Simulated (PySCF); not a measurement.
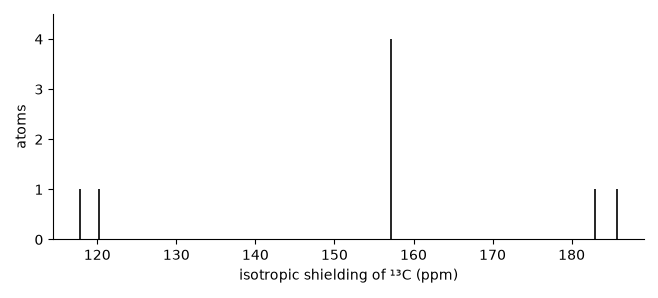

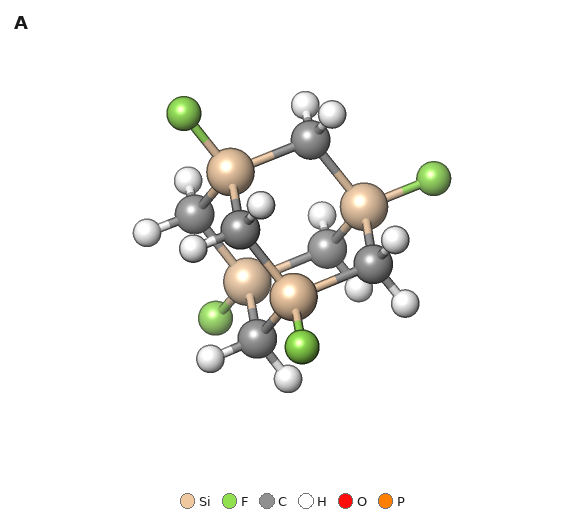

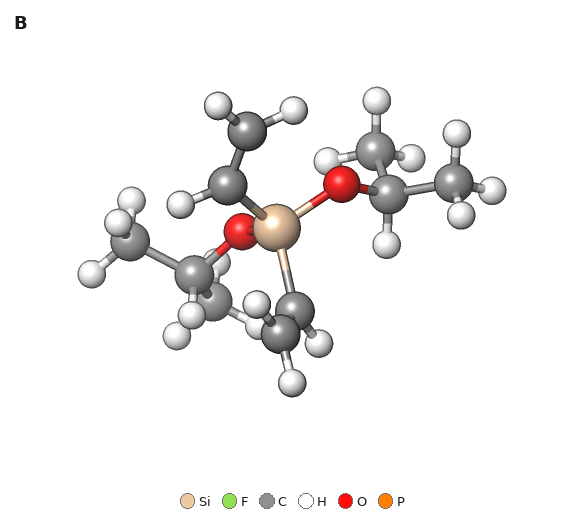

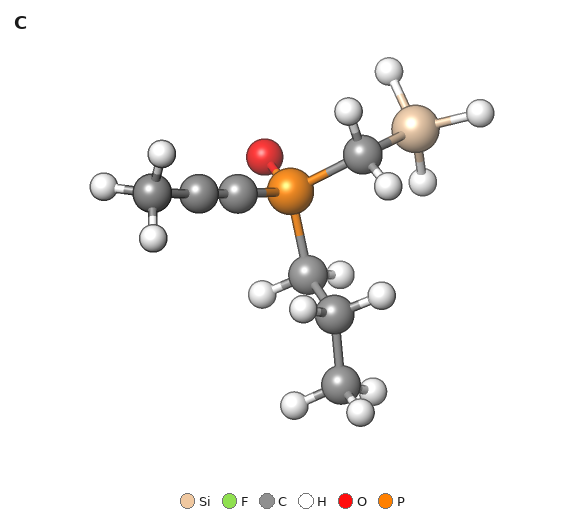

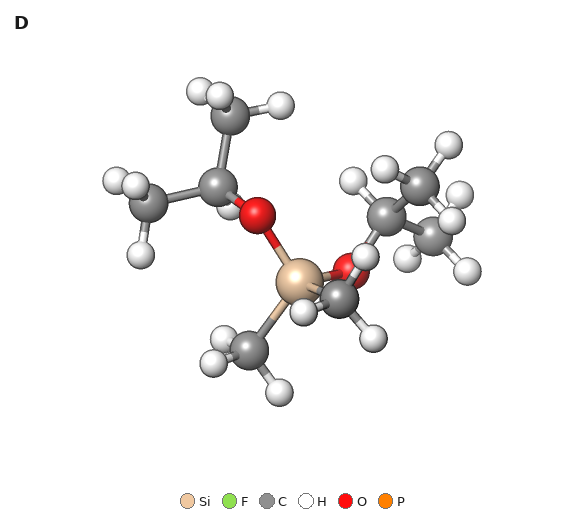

The sticks are computed shieldings of one of the molecules, for one fixed geometry (PBE0-D3(BJ)/def2-SVP) with near-equal lines merged to their mean. Low shielding means a high chemical shift. Method: GIAO ωB97X-D/pcSseg-1 NMR shielding, non-relativistic, gas phase (PySCF 2.14.0).

Which molecule gives this pattern?

D, `CC(C)O[Si](C)(C)OC(C)C`. Its 8 C atoms give lines at 117.8, 120.2, 157.2 (4 atoms), 183.0, 185.7 ppm.

Timing: 4 timed runs behind this (wB97X-D/pcSseg-1 NMR shielding; inputs of 25 to 33 atoms) took 59 s to 2.4 min of wall time each, on 1 to 2 threads of various AMD EPYC and Intel Xeon processors. The hosts were shared with other jobs, which can slow a run.
